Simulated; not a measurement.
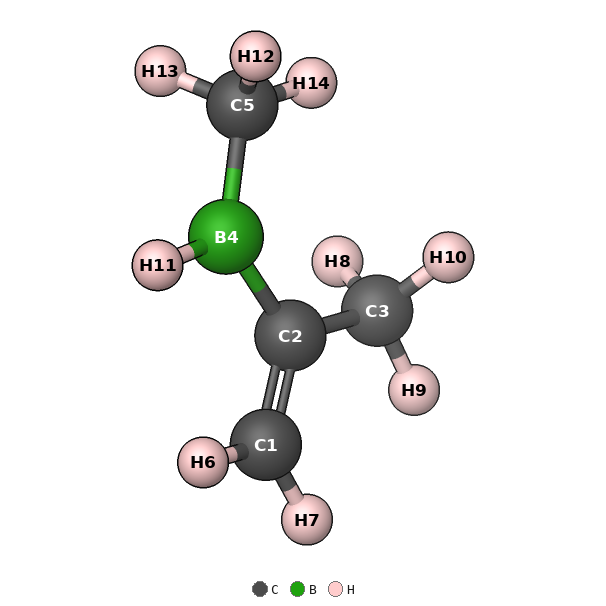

The atoms are numbered. The geometry was computed by an optimisation with PBE0-D4/def2-TZVP. No frequency run is at hand to confirm it as a minimum.

Which atoms are bonded, and how long are the bonds?

```csv
bond,length (Å),order
C1–C2,1.340,double
C1–H6,1.085,single
C1–H7,1.089,single
C2–C3,1.501,single
C2–B4,1.551,single
C3–H8,1.094,single
C3–H9,1.092,single
C3–H10,1.094,single
B4–C5,1.559,single
B4–H11,1.203,single
C5–H12,1.096,single
C5–H13,1.099,single
C5–H14,1.092,single
```

The PBE0-D4/def2-TZVP relaxation behind this (14 atoms in its input) took 55 s on 4 threads of Arm Neoverse V2. The host was shared with other jobs. The program was a development build.
